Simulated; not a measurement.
C₂H₉BOSi: several calculations on one system

Part 1: Relaxation

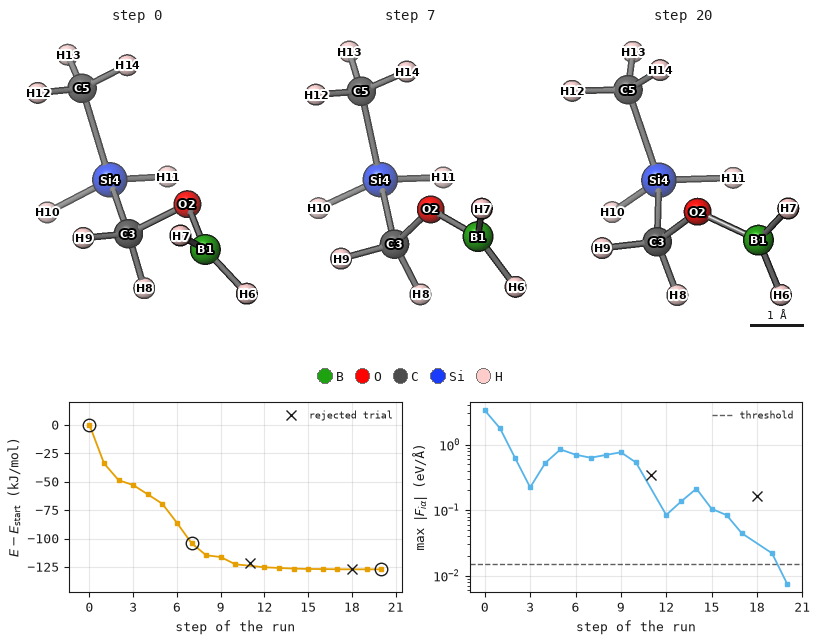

Frames of a relaxation of C2H9BOSi, marked on the history of the run. Style: ball-and-stick. Shown from a free direction.

The run was meant to prepare an end point of a later path (torsion) calculation, from a guessed geometry; whether the relaxed structure still is that end point isn't judged here.

All numbers below come from RKS PBE-D4/def2-SVP. (no spin polarisation; force threshold 0.015 eV/Å; at most 40 steps)

Describe the path.

H7 moves most after the best rigid fit: 1.32 Å. By element the largest moves are H 1.32 Å, O 0.88 Å, C 0.37 Å, B 0.26 Å, Si 0.15 Å. Near-neighbour distances that change, for instance: Si4–H11 1.383 → 1.506 Å, B1–O2 1.449 → 1.351 Å, B1–H6 1.152 → 1.224 Å, C3–H8 1.155 → 1.114 Å. Bond angles that change, for instance: B1–O2–C3 107.4° → 123.0°, Si4–C3–H8 103.8° → 111.1°, H6–B1–H7 116.8° → 123.4°. Among other motions, groups turn about B1–O2 by about 95°, O2–C3 by about 70°. The energy falls by 127.1 kJ/mol in 18 accepted moves (20 points after the start). Largest force component: 3.3 eV/Å at the start, 0.0075 eV/Å at the end. The line search rejected the trial steps at points 11, 18 of the run, counted from 0. Cost: 48 s on 2 threads of Arm Neoverse V2 (shared host), peak memory 0.15 GiB. From step 0 to 7: H7 moves most (0.76 Å), energy −104.1 kJ/mol. From step 7 to 20: H7 moves most (0.74 Å), energy −23.0 kJ/mol.

Part 2: Relaxation

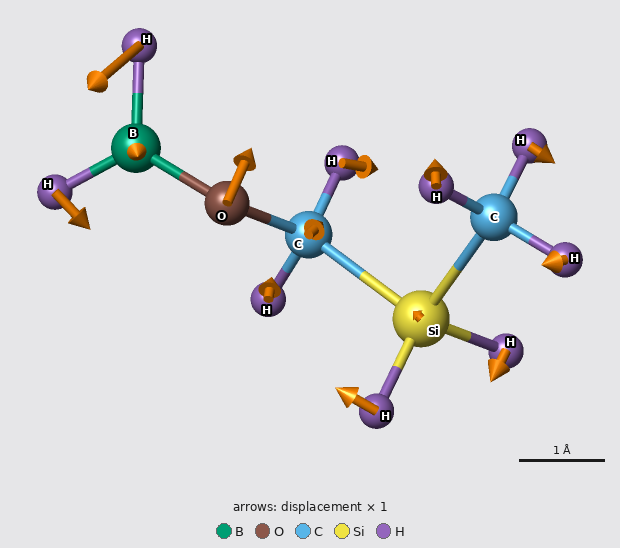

A relaxation of C2H9BOSi. The starting structure is drawn; orange arrows show the displacements, at their true length. The two geometries are superimposed by the best rigid fit.

Style: ball-and-stick. Shown at a tilt.

The run was meant to prepare an end point of a later path (torsion) calculation, from a guessed geometry; whether the relaxed structure still is that end point isn't judged here.

Method: RKS PBE-D4/def2-SVP.

Input file:
```yaml
crystal:
  periodic: [false, false, false]
  atoms:
    - { symbol: B, position_ang: [-0.1844, 1.7254, 2.0388] }
    - { symbol: O, position_ang: [0.2314, 1.1358, 0.782] }
    - { symbol: C, position_ang: [0.0173, -0.251, 0.8775] }
    - { symbol: Si, position_ang: [0.7069, -1.0473, -0.6929] }
    - { symbol: C, position_ang: [-0.3743, -0.4283, -2.1427] }
    - { symbol: H, position_ang: [0.5187, 1.9588, 2.9206] }
    - { symbol: H, position_ang: [-1.3276, 2.132, 2.1262] }
    - { symbol: H, position_ang: [0.6948, -0.6646, 1.7161] }
    - { symbol: H, position_ang: [-1.0224, -0.4977, 1.0595] }
    - { symbol: H, position_ang: [0.4685, -2.5136, -0.561] }
    - { symbol: H, position_ang: [2.0414, -0.7395, -0.8864] }
    - { symbol: H, position_ang: [-0.07411, -0.92898, -3.06948] }
    - { symbol: H, position_ang: [-0.29907, 0.6403, -2.26619] }
    - { symbol: H, position_ang: [-1.43504, -0.73129, -1.93173] }
basis:
  gaussian: { orbitals: def2-SVP }
hamiltonian:
  xc: pbe
  dispersion: d4
relax:
  f_tol: 0.015
  max_steps: 40
output:
  orbitals: {}
```

Run as
```bash
dft run input.yaml --threads 2 --pin off --max-ram 3072MiB --backend cpu --events-out ev --progress --plain --runs-dir out
```

Question: What did the optimiser do to the structure, and how much energy did it gain?

Answer: Over 19 accepted moves (20 points after the start) the energy falls by 127.2 kJ/mol. Largest force component: 3.3 eV/Å at the start, 0.0029 eV/Å at the end. The line search rejected the trial step at point 11 of the run, counted from 0. H7 moves most after the best rigid fit: 1.32 Å. By element the largest moves are H 1.32 Å, O 0.88 Å, C 0.37 Å, B 0.26 Å, Si 0.14 Å. Some distances before and after: Si4–H11 1.383 → 1.506 Å, B1–O2 1.449 → 1.350 Å, B1–H6 1.152 → 1.224 Å, C3–H8 1.155 → 1.114 Å. Bond angles that change, for instance: B1–O2–C3 107.4° → 123.0°, Si4–C3–H8 103.8° → 111.0°, H6–B1–H7 116.8° → 123.4°. Among other motions, groups turn about B1–O2 by about 95°, O2–C3 by about 65°.

Part 3: Path

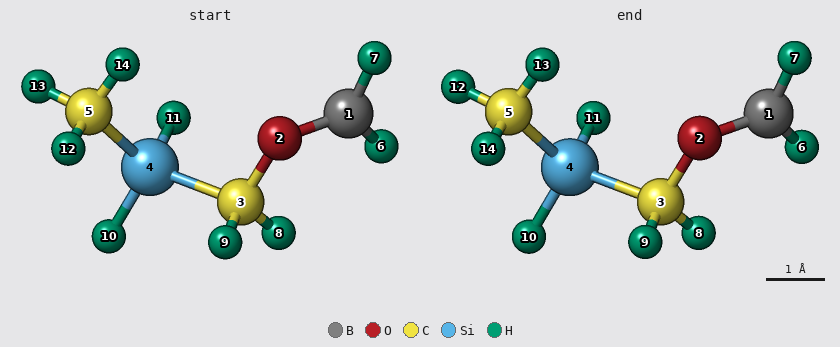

The two relaxed end points of a path for C2H9BOSi. A ball-and-stick model, seen from a free direction.

The calculation used RKS PBE-D4/def2-SVP.

Settings: 5 movable images; climbing image; force threshold 0.03 eV/Å; iteration limit 60.

Start:
```xyz
14

B    -0.0356    1.8108    1.8465
O    -0.5909    0.9007    1.0170
C    -0.2121   -0.4840    1.0101
Si    0.6635   -0.9097   -0.6411
C    -0.4382   -0.4336   -2.0946
H     0.8104    1.4698    2.6628
H    -0.4278    2.9568    1.7277
H     0.4399   -0.7204    1.8817
H    -1.1384   -1.0911    1.1101
H     0.9633   -2.3874   -0.6284
H     1.9650   -0.1525   -0.6853
H    -1.3693   -1.0359   -2.0991
H     0.0783   -0.5882   -3.0630
H    -0.7209    0.6355   -2.0155
```

End:
```xyz
14

B     0.0863    1.8622    1.7976
O    -0.5235    0.9730    0.9845
C    -0.2495   -0.4353    1.0201
Si    0.6000   -0.9732   -0.6116
C    -0.4588   -0.4643   -2.0859
H     0.8923    1.4825    2.6365
H    -0.2188    3.0297    1.6421
H     0.3790   -0.6943    1.9026
H    -1.2189   -0.9687    1.1311
H     0.7912   -2.4677   -0.5522
H     1.9531   -0.3138   -0.6709
H     0.0498   -0.6843   -3.0458
H    -0.6650    0.6240   -2.0404
H    -1.4302   -0.9990   -2.0787
```

Q: Predict the minimum-energy path and its barrier.

A: The barrier is about 0.063 eV in both directions, with image 2 at the top; the ends have the same energy. The motion is a rotation about the Si4–C5 bond by about 120°. No bond forms or breaks between the ends. The band converged in 15 iterations. The largest component of the band force went from 12 to 0.027 eV/Å. The climbing image converged on the top of the path. Its vibrational analysis gives one imaginary mode (159i cm⁻¹), as a transition state must have.

Energies of the converged images:

```
image  path (Å)  E (eV)
    0      0.00   0.000
    1      0.89   0.029
    2      1.79   0.063
    3      2.28   0.053
    4      2.77   0.028
    5      3.26   0.007
    6      3.75   0.000
```

The geometry at the top of the path:

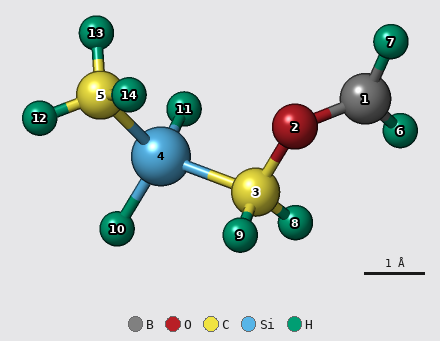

Cost: 3 min on 2 threads of Arm Neoverse V2 (shared host), peak memory 0.16 GiB.
